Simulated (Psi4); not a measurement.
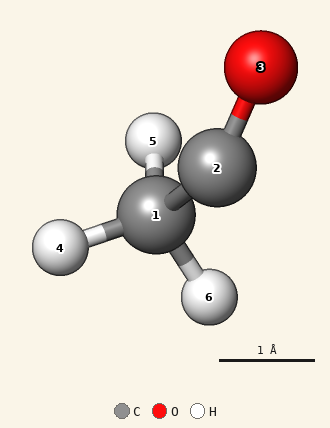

The structure as given in the input (ball-and-stick view, seen at an oblique angle; atoms are numbered from 1 in the order of the input).

**Run report: C2H3O (charge +1), energy and gradient calculation**

System: C2H3O, charge +1.
Method: M06-L/def2-TZVP, RKS (Psi4 1.11).

The geometry is that of the parent species in another charge or spin state. The geometry comes from this level: PBE0-D4/def2-TZVP.

What the program printed
```
gradient() will perform analytic gradient computation.

   => Loading Basis Set <=

    Name: DEF2-TZVP
    Role: ORBITAL
    Keyword: BASIS

         ---------------------------------------------------------
                                   SCF
                              RKS Reference
                        1 Threads,   1525 MiB Core
         ---------------------------------------------------------

  ==> Geometry <==

    Molecular point group: c1
    Full point group: C1

    Geometry (in Angstrom), charge = 1, multiplicity = 1:

       Center              X                  Y                   Z               Mass
    ------------   -----------------  -----------------  -----------------  -----------------
         C           -0.370590667883     1.009922390039    -0.676380460817    12.000000000000
         C           -0.315290667883    -0.288777609961     0.066719539183    12.000000000000
         O            0.591809332117    -0.790777609961     0.620719539183    15.994914619570
         H           -1.149690667883     1.632822390039    -0.233280460817     1.007825032230
         H            0.594109332117     1.524722390039    -0.652580460817     1.007825032230
         H           -0.670190667883     0.806122390039    -1.706280460817     1.007825032230

  Running in c1 symmetry.

  Rotational constants: A =      2.86696  B =      0.33509  C =      0.31758 [cm^-1]
  Rotational constants: A =  85949.19031  B =  10045.62817  C =   9520.87913 [MHz]
  Nuclear repulsion =   63.255822701475459

  Charge       = 1
  Multiplicity = 1
  Electrons    = 22
  Nalpha       = 11
  Nbeta        = 11

  ==> Algorithm <==

  SCF Algorithm Type is PK.
  DIIS enabled.
  MOM disabled.
  Fractional occupation disabled.
  Guess Type is SAD.
  Energy threshold   = 1.00e-09
  Density threshold  = 1.00e-08
  Integral threshold = 1.00e-12

  ==> Primary Basis <==

  Basis Set: DEF2-TZVP
    Blend: DEF2-TZVP
    Number of shells: 45
    Number of basis functions: 111
    Number of Cartesian functions: 126
    Spherical Harmonics?: true
    Max angular momentum: 3

  ==> DFT Potential <==

   => LibXC <=

    Version 7.1.2

   => Composite Functional: M06-L <=

    M06-L Meta-GGA XC Functional

    Deriv               =              1
    GGA                 =           TRUE
    Meta                =           TRUE

    Exchange Hybrid     =          FALSE
    MP2 Hybrid          =          FALSE

   => Exchange Functionals <=

    1.0000   XC_MGGA_X_M06_L

   => Correlation Functionals <=

    1.0000   XC_MGGA_C_M06_L

   => LibXC Density Thresholds  <==

    XC_MGGA_C_M06_L:  1.00E-12
    XC_MGGA_X_M06_L:  1.00E-15

   => Molecular Quadrature <=

    Radial Scheme          =       TREUTLER
    Pruning Scheme         =           NONE
    Nuclear Scheme         =       TREUTLER

    Blocking Scheme        =         OCTREE
    BS radius alpha        =              1
    Pruning alpha          =              1
    Radial Points          =             99
    Spherical Points       =            590
    Total Points           =         334944
    Total Blocks           =           2460
    Max Points             =            256
    Max Functions          =            110
    Weights Tolerance      =       1.00E-15

  ==> Integral Setup <==

  Using in-core PK algorithm.
   Calculation information:
      Number of atoms:                   6
      Number of AO shells:              45
      Number of primitives:             78
      Number of atomic orbitals:       126
      Number of basis functions:       111

      Integral cutoff                 1.00e-12
      Number of threads:                 1

  Performing in-core PK
  Using 38644872 doubles for integral storage.
  We computed 516066 shell quartets total.
  Whereas there are 536130 unique shell quartets.

  ==> DiskJK: Disk-Based J/K Matrices <==

    J tasked:                  Yes
    K tasked:                   No
    wK tasked:                  No
    Memory [MiB]:             1029
    Schwarz Cutoff:          1E-12

  Cached 4.8% of DFT collocation blocks in 0.114 [GiB].

  Minimum eigenvalue in the overlap matrix is 5.0968792609E-04.
  Reciprocal condition number of the overlap matrix is 7.0451111162E-05.
    Using symmetric orthogonalization.

  ==> Pre-Iterations <==

  SCF Guess: Superposition of Atomic Densities via on-the-fly atomic UHF (no occupation information).

   -------------------------
    Irrep   Nso     Nmo
   -------------------------
     A        111     111
   -------------------------
    Total     111     111
   -------------------------

  ==> Iterations <==

                        Total Energy        Delta E     RMS |[F,P]|

   @RKS iter SAD:  -152.62498008343792   -1.52625e+02   0.00000e+00
   @RKS iter   1:  -152.73933434459170   -1.14354e-01   5.63763e-03 ADIIS/DIIS
   @RKS iter   2:  -152.46956793548736    2.69766e-01   8.91789e-03 ADIIS/DIIS
   @RKS iter   3:  -152.83083620259569   -3.61268e-01   4.09057e-03 ADIIS/DIIS
   @RKS iter   4:  -152.91077580481809   -7.99396e-02   1.12080e-03 ADIIS/DIIS
   @RKS iter   5:  -152.91684735261657   -6.07155e-03   2.04217e-04 ADIIS/DIIS
   @RKS iter   6:  -152.91711215710743   -2.64804e-04   5.32805e-05 DIIS
   @RKS iter   7:  -152.91712959965713   -1.74425e-05   1.07192e-05 DIIS
   @RKS iter   8:  -152.91713034556835   -7.45911e-07   2.03996e-06 DIIS
   @RKS iter   9:  -152.91713036745028   -2.18819e-08   5.76608e-07 DIIS
   @RKS iter  10:  -152.91713036933507   -1.88479e-09   8.76735e-08 DIIS
   @RKS iter  11:  -152.91713036937540   -4.03304e-11   2.58648e-08 DIIS
   @RKS iter  12:  -152.91713036937924   -3.83693e-12   4.08181e-09 DIIS
  Energy and wave function converged.

  ==> Post-Iterations <==

   Electrons on quadrature grid:
      Ntotal   =   21.9999998499 ; deviation = -1.501e-07

    Orbital Energies [Eh]
    ---------------------

    Doubly Occupied:

       1A    -19.372723     2A    -10.512509     3A    -10.364409
       4A     -1.395087     5A     -1.015877     6A     -0.812084
       7A     -0.736009     8A     -0.725960     9A     -0.720321
      10A     -0.644447    11A     -0.636643

    Virtual:

      12A     -0.444720    13A     -0.359096    14A     -0.150994
      15A     -0.125271    16A     -0.113569    17A     -0.082849
      18A     -0.053951    19A     -0.001543    20A      0.006510
      21A      0.047592    22A      0.054291    23A      0.062117
      24A      0.122172    25A      0.158140    26A      0.172363
      27A      0.186953    28A      0.205984    29A      0.241187
      30A      0.280095    31A      0.304619    32A      0.322595
      33A      0.352144    34A      0.435677    35A      0.467551
      36A      0.495477    37A      0.648146    38A      0.684021
      39A      0.711274    40A      0.727702    41A      0.753273
      42A      0.841703    43A      0.956387    44A      1.105461
      45A      1.105952    46A      1.164135    47A      1.214886
      48A      1.224251    49A      1.249322    50A      1.251294
      51A      1.304947    52A      1.307721    53A      1.430173
      54A      1.579073    55A      1.595026    56A      1.694110
      57A      1.743172    58A      1.775959    59A      1.839175
      60A      1.915899    61A      1.999437    62A      2.052403
      63A      2.079393    64A      2.086568    65A      2.257004
      66A      2.279853    67A      2.359035    68A      2.378375
      69A      2.423285    70A      2.438550    71A      2.528216
      72A      2.614183    73A      2.655227    74A      2.689868
      75A      2.734324    76A      2.770420    77A      2.809808
      78A      2.825807    79A      2.829752    80A      2.972613
      81A      2.994445    82A      3.023665    83A      3.129668
      84A      3.277143    85A      3.284861    86A      3.314846
      87A      3.571052    88A      3.604421    89A      3.641768
      90A      3.647894    91A      3.753147    92A      3.976489
      93A      4.014827    94A      4.038452    95A      4.262173
      96A      4.447331    97A      4.945958    98A      4.949055
      99A      5.373230   100A      5.387847   101A      5.959862
     102A      6.073963   103A      6.119996   104A      6.138861
     105A      6.210490   106A      6.578942   107A      6.666953
     108A      6.835704   109A     22.026369   110A     22.228707
     111A     43.478306

    Final Occupation by Irrep:
              A
    DOCC [    11 ]
    NA   [    11 ]
    NB   [    11 ]

  @RKS Final Energy:  -152.91713036937924

   => Energetics <=

    Nuclear Repulsion Energy =             63.2558227014754593
    One-Electron Energy =                -325.3551493513994046
    Two-Electron Energy =                 129.3044917206888158
    DFT Exchange-Correlation Energy =     -20.1222954401440894
    Empirical Dispersion Energy =           0.0000000000000000
    VV10 Nonlocal Energy =                  0.0000000000000000
    Total Energy =                       -152.9171303693792368

Computation Completed

Properties will be evaluated at   0.000000,   0.000000,   0.000000 [a0]

Properties computed using the SCF density matrix

 Multipole Moments:

 ------------------------------------------------------------------------------------
     Multipole            Electronic (a.u.)      Nuclear  (a.u.)        Total (a.u.)
 ------------------------------------------------------------------------------------

 L = 1.  Multiply by 2.5417464519 to convert [e a0] to [Debye]
 Dipole X            :          0.5298747           -1.1462802           -0.6164055
 Dipole Y            :         -2.9943770            3.7120173            0.7176403
 Dipole Z            :          1.8376766           -2.4270709           -0.5893943
 Magnitude           :                                                    1.1146070

 ------------------------------------------------------------------------------------

	total time  =         71 seconds =       1.18 minutes

         ------------------------------------------------------------
                                   SCF GRAD
         ------------------------------------------------------------

  ==> Geometry <==

    Molecular point group: c1
    Full point group: C1

    Geometry (in Angstrom), charge = 1, multiplicity = 1:

       Center              X                  Y                   Z               Mass
    ------------   -----------------  -----------------  -----------------  -----------------
         C           -0.370590667883     1.009922390039    -0.676380460817    12.000000000000
         C           -0.315290667883    -0.288777609961     0.066719539183    12.000000000000
         O            0.591809332117    -0.790777609961     0.620719539183    15.994914619570
         H           -1.149690667883     1.632822390039    -0.233280460817     1.007825032230
         H            0.594109332117     1.524722390039    -0.652580460817     1.007825032230
         H           -0.670190667883     0.806122390039    -1.706280460817     1.007825032230

  Nuclear repulsion =   63.255822701475459

  ==> Basis Set <==

  Basis Set: DEF2-TZVP
    Blend: DEF2-TZVP
    Number of shells: 45
    Number of basis functions: 111
    Number of Cartesian functions: 126
    Spherical Harmonics?: true
    Max angular momentum: 3

  ==> DirectJKGrad: Integral-Direct SCF Gradients <==

    Gradient:                    1
    J tasked:                  Yes
    K tasked:                   No
    wK tasked:                  No
    Integrals threads:           1
    Schwarz Cutoff:          1E-12

  ==> DFT Potential <==

   => LibXC <=

    Version 7.1.2

   => Composite Functional: M06-L <=

    M06-L Meta-GGA XC Functional

    Deriv               =              1
    GGA                 =           TRUE
    Meta                =           TRUE

    Exchange Hybrid     =          FALSE
    MP2 Hybrid          =          FALSE

   => Exchange Functionals <=

    1.0000   XC_MGGA_X_M06_L

   => Correlation Functionals <=

    1.0000   XC_MGGA_C_M06_L

   => LibXC Density Thresholds  <==

    XC_MGGA_C_M06_L:  1.00E-12
    XC_MGGA_X_M06_L:  1.00E-15

   => Molecular Quadrature <=

    Radial Scheme          =       TREUTLER
    Pruning Scheme         =           NONE
    Nuclear Scheme         =       TREUTLER

    Blocking Scheme        =         OCTREE
    BS radius alpha        =              1
    Pruning alpha          =              1
    Radial Points          =             99
    Spherical Points       =            590
    Total Points           =         334944
    Total Blocks           =           2460
    Max Points             =            256
    Max Functions          =            110
    Weights Tolerance      =       1.00E-15

  -Total Gradient:
     Atom            X                  Y                   Z
    ------   -----------------  -----------------  -----------------
       1        0.045318887315     0.008273375971     0.009218981531
       2       -0.154488800266    -0.010427065632    -0.040894668742
       3        0.109367309101    -0.010084995585     0.038654408783
       4        0.001922103701    -0.000302365990     0.000975036289
       5       -0.004165616617     0.012770537659    -0.008620357648
       6        0.002075243341    -0.000205616464     0.000667404186

	total time  =         16 seconds =       0.27 minutes

Properties will be evaluated at   0.000000,   0.000000,   0.000000 [a0]

Properties computed using the M06-L density matrix

  Lowdin Charges: (a.u.)
   Center  Symbol    Alpha    Beta     Spin     Total
       1     C     3.07168  3.07168  0.00000 -0.14336
       2     C     2.93224  2.93224  0.00000  0.13552
       3     O     3.77526  3.77526  0.00000  0.44949
       4     H     0.40885  0.40885  0.00000  0.18230
       5     H     0.40358  0.40358  0.00000  0.19284
       6     H     0.40839  0.40839  0.00000  0.18322

  Total alpha = 11.00000, Total beta = 11.00000, Total charge =  1.00000

  Mayer Bond Indices:

  Irrep: 1 Size: 6 x 6

                 1                   2                   3                   4                   5

    1     0.00000000000000     1.01004259834106     0.06276399861707     0.91338911862232     0.90033832090045
    2     1.01004259834106     0.00000000000000     2.38602875000707     0.03387927824302     0.02762830503039
    3     0.06276399861707     2.38602875000707     0.00000000000000     0.01820321050289     0.02536926369290
    4     0.91338911862232     0.03387927824302     0.01820321050289     0.00000000000000     0.00477875543408
    5     0.90033832090045     0.02762830503039     0.02536926369290     0.00477875543408     0.00000000000000
    6     0.91137527720549     0.03532144211668     0.01870273240291     0.00268898189511     0.00477421829494

                 6

    1     0.91137527720549
    2     0.03532144211668
    3     0.01870273240291
    4     0.00268898189511
    5     0.00477421829494
    6     0.00000000000000

  Atomic Valences:

 #  #
 Irrep: 1
      1:    3.797909313686389
      2:    3.492900373738214
      3:    2.511067955222828
      4:    0.972939344697421
      5:    0.962888863352755
      6:    0.972862651915128

  Wiberg Bond Indices using Orthogonal Lowdin Orbitals:

  Irrep: 1 Size: 6 x 6

                 1                   2                   3                   4                   5

    1     0.00000000000000     1.39148499797110     0.23253200790358     0.85038140048359     0.83512505036592
    2     1.39148499797110     0.00000000000000     3.09401281851440     0.11021616123778     0.11517983216034
    3     0.23253200790358     3.09401281851440     0.00000000000000     0.01669095991873     0.02609813088197
    4     0.85038140048359     0.11021616123778     0.01669095991873     0.00000000000000     0.02729128595850
    5     0.83512505036592     0.11517983216034     0.02609813088197     0.02729128595850     0.00000000000000
    6     0.84851193063603     0.11142183620951     0.01702368570064     0.03241247422345     0.02728025848693

                 6

    1     0.84851193063603
    2     0.11142183620951
    3     0.01702368570064
    4     0.03241247422345
    5     0.02728025848693
    6     0.00000000000000

  Atomic Valences:

 #  #
 Irrep: 1
      1:    4.158035387360218
      2:    4.822315646093123
      3:    3.386357602919315
      4:    1.036992281822041
      5:    1.030974557853657
      6:    1.036650185256559
```

Standard output
```
gradient / Eh bohr^-1
[[ 0.045319  0.008273  0.009219]
 [-0.154489 -0.010427 -0.040895]
 [ 0.109367 -0.010085  0.038654]
 [ 0.001922 -0.000302  0.000975]
 [-0.004166  0.012771 -0.00862 ]
 [ 0.002075 -0.000206  0.000667]]
energy = -152.9171303694 Eh
```

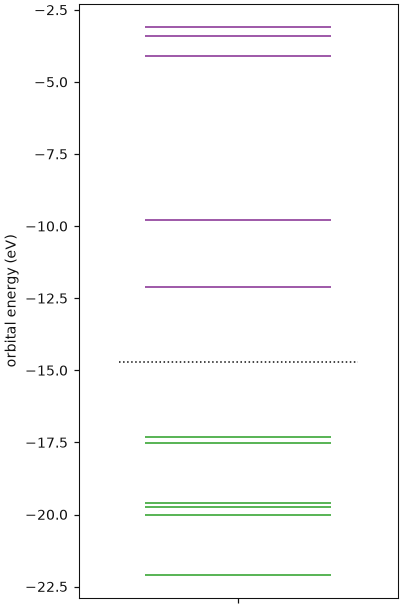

Orbital energies near the frontier; the dotted line parts filled from empty levels, and levels within 0.02 eV of each other stand side by side. Highest filled −17.32 eV, lowest empty −12.10 eV, 5.22 eV apart.

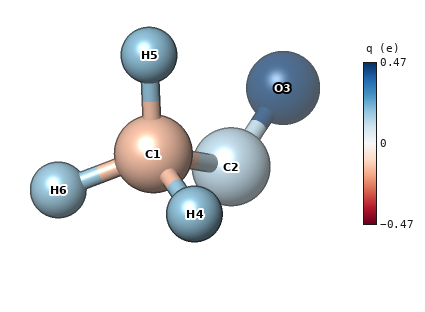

Löwdin charges, as the colour of each atom (ball-and-stick view, seen at a tilt; atoms are numbered from 1 in the order of the input). By element: C −0.14 to +0.14, O +0.45 and H +0.18 to +0.19 e.

The run was set up as follows.

Input file (c2h3o.py)
```python
import psi4

psi4.set_memory('1600 MB')
psi4.set_num_threads(1)
psi4.core.set_output_file('psi4.out', False)

with open('c2h3o.xyz') as f:
    atoms = ''.join(f.readlines()[2:])
mol = psi4.geometry('1 1\n' + atoms + 'symmetry c1')

psi4.set_options({
    'puream': True,
    'e_convergence': 1e-09,
    'd_convergence': 1e-08,
    'scf_type': 'pk',
    'dft_radial_points': 99,
    'dft_spherical_points': 590,
})

energy_value, wavefunction = psi4.gradient("m06-l/def2-TZVP", return_wfn=True)
psi4.oeprop(wavefunction, "WIBERG_LOWDIN_INDICES", "MAYER_INDICES", "LOWDIN_CHARGES", title="M06-L")
print('gradient / Eh bohr^-1')
print(energy_value.np.round(6))
print(f'energy = {wavefunction.energy():.10f} Eh')
```

File c2h3o.xyz
```
6
C2H3O
C     -0.150600     0.360900    -0.246200
C     -0.095300    -0.937800     0.496900
O      0.811800    -1.439800     1.050900
H     -0.929700     0.983800     0.196900
H      0.814100     0.875700    -0.222400
H     -0.450200     0.157100    -1.276100
```

Launch command:
```bash
python c2h3o.py
```

Results in brief

- outcome: converged
- total energy: −152.917130 hartree
- basis functions: 111
- largest force: 8.235 eV/Å
- HOMO: −17.32 eV
- LUMO: −12.10 eV
- hardware: 1 thread of Intel Xeon @ 2.50GHz (Skylake/Cascade Lake), 12 GiB of memory available, shared host
- wall time: 89 s
- peak memory: 0.64 GiB
